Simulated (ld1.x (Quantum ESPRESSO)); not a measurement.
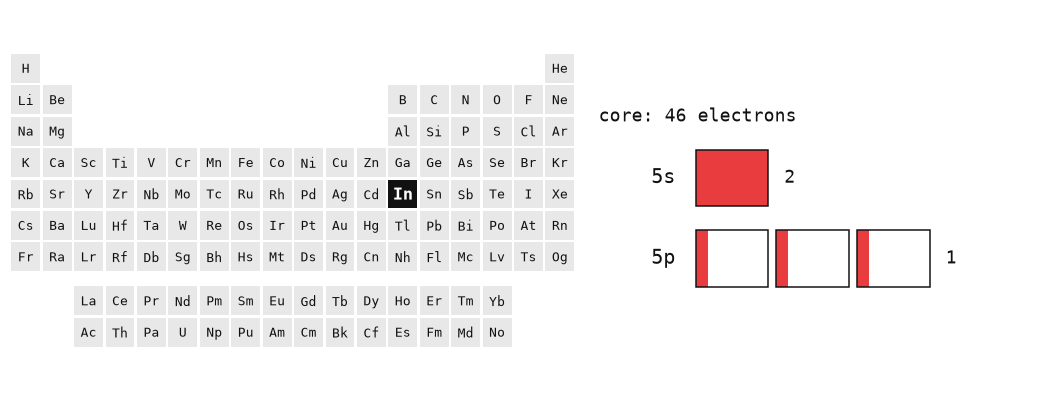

Fig. 1: Left, the place of indium in the periodic table; right, the valence shells of the reference configuration: a box for each of the 2l + 1 orbitals, shaded by the share of the shell that is filled, with the electron count at the right. The shells are those of the unaltered input.

Run report: In, pseudopotential generation

- system: indium (In, Z = 49), core [Kr] 4d10, reference valence 5s2 5p1, valence charge 3. (This line and the method describe the unaltered input from which the odd one was made.)
- method: TM semilocal potential, LDA (PZ), scalar-relativistic, made with ld1.x (Quantum ESPRESSO) 7.5

**Input file**
```
 &input
   title='In', zed=49., rel=1, dft='PZ', iswitch=3, isic=1,
   config='[Kr] 4d10 5s2 5p1 5d-2',
   nld=3, rlderiv=2.70, eminld=-3.0, emaxld=5.0, deld=0.02
 /
 &inputp
   pseudotype=1, tm=.true., lloc=2,
   nlcc=.false.,
   file_pseudopw='In.pp', file_wfcaegen='ae.wfc', file_wfcncgen='nc.wfc'
 /
3
5S  1  0   2.00   0.00  1.85  1.85  0.0
5P  2  1   1.00   0.00  2.50  2.50  0.0
5D  3  2  -2.00  -0.15  2.20  2.20  0.0
 &test
   configts(1)='5s2 5p1'
 /
```

Command:
```bash
ld1.x < In.in > In.out
```

**Log**
```
     Program LD1 v.7.5

 %%%%%%%%%%%%%%%%%%%%%%%%%%%%%%%%%%%%%%%%%%%%%%%%%%%%%%%%%%%%%%%%%%%%%%%%%%%%%%
     Error in routine ld1_readin (1):
     SIC available with all-electron only
 %%%%%%%%%%%%%%%%%%%%%%%%%%%%%%%%%%%%%%%%%%%%%%%%%%%%%%%%%%%%%%%%%%%%%%%%%%%%%%

     stopping ...
```

**What the run reported**

```tsv
quantity	value
outcome	refused by the program
hardware	1 CPU thread, shared host
```

**Diagnosis**

One thing in this input was made wrong on purpose: self-interaction correction asked for in a generation. The generator stopped with the message “ld1_readin: SIC available with all-electron only”.

Time and hardware: the calculation behind this lasted 0.53 s of wall time on one thread (processor not recorded).
